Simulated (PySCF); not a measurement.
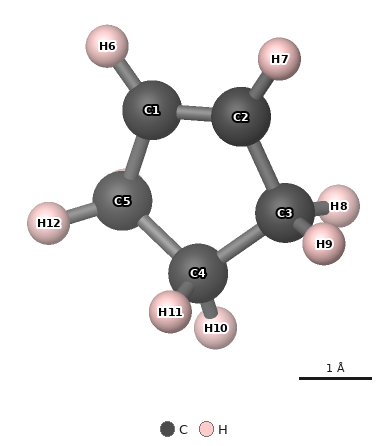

Fig. 1: The input geometry (ball-and-stick view, seen at a tilt; atoms are numbered from 1 in the order of the input).

C5H8: excited-state calculation

System: C5H8 (Cyclopentene).
Method: TDDFT wB97X-D/def2-SVPD, vertical, IEF-PCM chloroform (non-equilibrium linear response), core orbitals frozen in the response (PySCF 2.14.0).

The geometry comes from this level: PBE0-D3(BJ)/def2-SVP. It belongs to a series of runs on one base structure; here: solvent chloroform.

Input file
```
{"job": {"kind": "uv", "xc": "wB97X-D", "basis": "def2-SVPD", "solvent": "chloroform", "nstates": 6, "ntriplets": 0}, "charge": 0, "multiplicity": 1}
C      0.356015     1.308173     0.003683
C      1.306927     0.369124     0.027841
C      0.723389    -1.014069    -0.073691
C     -0.769365    -0.776803     0.213636
C     -1.016956     0.705050    -0.118802
H      0.538158     2.385858     0.019132
H      2.381519     0.565774     0.065916
H      0.888662    -1.420984    -1.089695
H      1.183387    -1.734912     0.621889
H     -1.432486    -1.462090    -0.334448
H     -0.955299    -0.936544     1.287832
H     -1.762152     1.173567     0.544691
H     -1.398320     0.838618    -1.149339
```

The first line tells a small driver script what to run in PySCF; the rest is the geometry in Å.

Command:
```bash
OMP_NUM_THREADS=1 python <driver script> task.json out
```

Log
```
coarse grid: 10392 points
cycle   1  E = -195.0815506766  dE =  6.901e-01  |g| = 2.221e-01  |ddm| = 5.061e+00
cycle   2  E = -195.0926907462  dE = -1.114e-02  |g| = 1.385e-01  |ddm| = 8.344e-01
cycle   3  E = -195.0975408963  dE = -4.850e-03  |g| = 2.777e-02  |ddm| = 3.125e-01
cycle   4  E = -195.0977833404  dE = -2.424e-04  |g| = 4.485e-03  |ddm| = 1.096e-01
cycle   5  E = -195.0977900939  dE = -6.753e-06  |g| = 1.687e-03  |ddm| = 1.721e-02
final grid: 99016 points
cycle   6  E = -195.1307723056  dE = -8.173e-05  |g| = 3.784e-03  |ddm| = 1.576e-01
cycle   7  E = -195.1307745527  dE = -2.247e-06  |g| = 2.914e-03  |ddm| = 1.816e-02
cycle   8  E = -195.1307765807  dE = -2.028e-06  |g| = 2.467e-04  |ddm| = 5.986e-03
cycle   9  E = -195.1307766092  dE = -2.845e-08  |g| = 5.810e-05  |ddm| = 1.504e-03
cycle  10  E = -195.1307766102  dE = -1.087e-09  |g| = 2.018e-05  |ddm| = 2.345e-04
cycle  11  E = -195.1307766104  dE = -1.476e-10  |g| = 5.397e-06  |ddm| = 7.642e-05
```

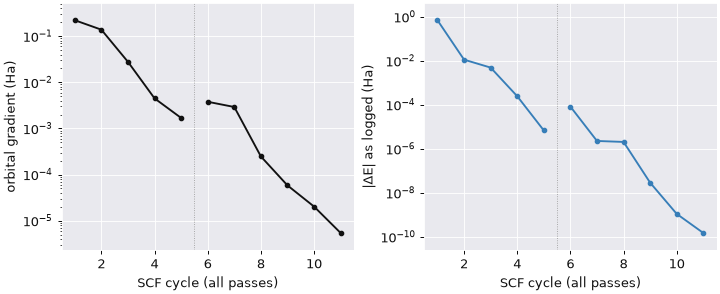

Fig. 2: Convergence of the self-consistent field: orbital gradient and size of the energy change against the SCF cycle. The dotted line marks the change from a coarse to the final integration grid. The first 5 cycles use a coarse grid, the final grid takes over at cycle 6, and the field converges after 11 cycles in all.

```
converged SCF energy = -195.1307766104

Static polarisability (au): isotropic 71.555, principal 58.795 71.369 84.500

Singlet excitations
state   eV       nm        f      main configurations
  1   6.8229    181.7   0.32623   H->L 0.97
  2   6.9244    179.1   0.01510   H->L+1 0.92
  3   7.9605    155.7   0.03330   H->L+3 0.76, H->L+4 0.09
  4   8.0194    154.6   0.00001   H->L+2 0.93
  5   8.3584    148.3   0.06396   H->L+4 0.79, H->L+6 0.11
  6   8.4409    146.9   0.00015   H-3->L 0.55, H-2->L 0.42
```

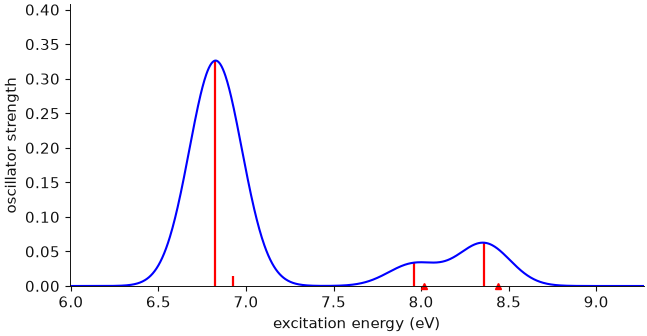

Fig. 3: Computed excitations as sticks (degenerate states added up, dark ones marked on the axis), with a Gaussian envelope of 0.35 eV full width at half maximum, scaled to the tallest. Of the 6 states the lowest lies at 6.82 eV (f = 0.326); the strongest line is at 6.82 eV, or 182 nm (f = 0.326).

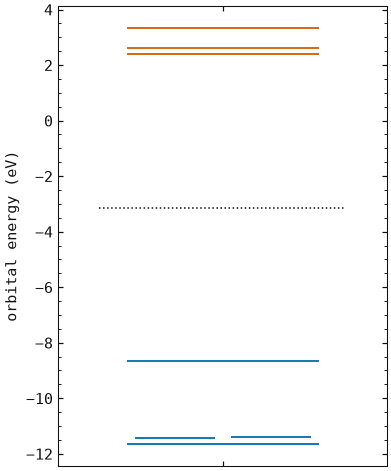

Fig. 4: Orbital energies near the frontier; the dotted line parts filled from empty levels, and levels within 0.02 eV of each other stand side by side. Highest filled −8.66 eV, lowest empty 2.39 eV, 11.05 eV apart.

Key numbers

- outcome: converged
- total energy: −195.130777 hartree
- HOMO: −8.66 eV
- LUMO: 2.39 eV
- dipole moment: 0.33 D
- mean polarisability: 71.55 a.u.
- lowest excitation: 6.82 eV
- hardware: 1 CPU thread, shared host
- wall time: 19 s
- peak memory: 0.78 GiB

Hardware used: one thread of Intel Xeon Platinum 8259CL. The machine was shared with other jobs.
